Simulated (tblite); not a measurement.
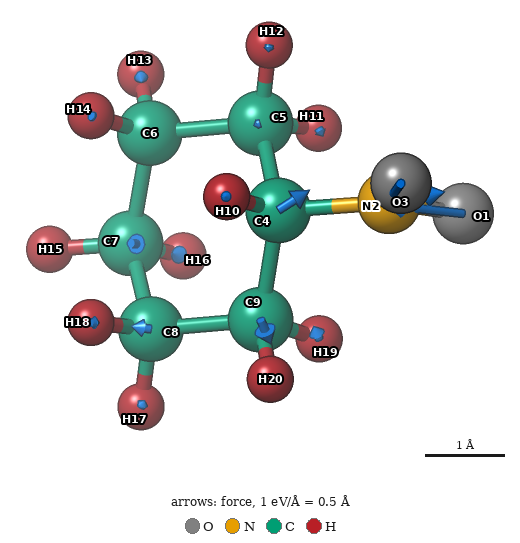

Starting geometry of C6H11NO2 with the computed forces as blue arrows. A ball-and-stick model, seen from a free direction.

Level of theory: tblite 0.8.0, GFN2-xTB geometry optimisation, gas phase. 

**Is this structure relaxed? If not, where do the atoms go?**

It isn't relaxed: the largest force vector, on O1, is 2.49 eV/Å. The final displacements follow the starting forces only in part (cosine between the two patterns 0.33). The largest moves after the best rigid fit, 0.089 Å, are those of H11 and H19. By element the largest moves are H 0.089 Å, O 0.080 Å, N 0.031 Å, C 0.029 Å. Near-neighbour distances that change, for instance: N2–O3 1.245 → 1.208 Å, N2–C4 1.505 → 1.478 Å, C7–H16 1.112 → 1.092 Å, C4–C9 1.515 → 1.529 Å. Among the angles between lasting bonds that change: C4–C9–H19 111.4° → 108.6°, H19–C9–H20 106.1° → 108.3°. Over 35 geometry steps the energy falls by 3.74 kcal/mol.
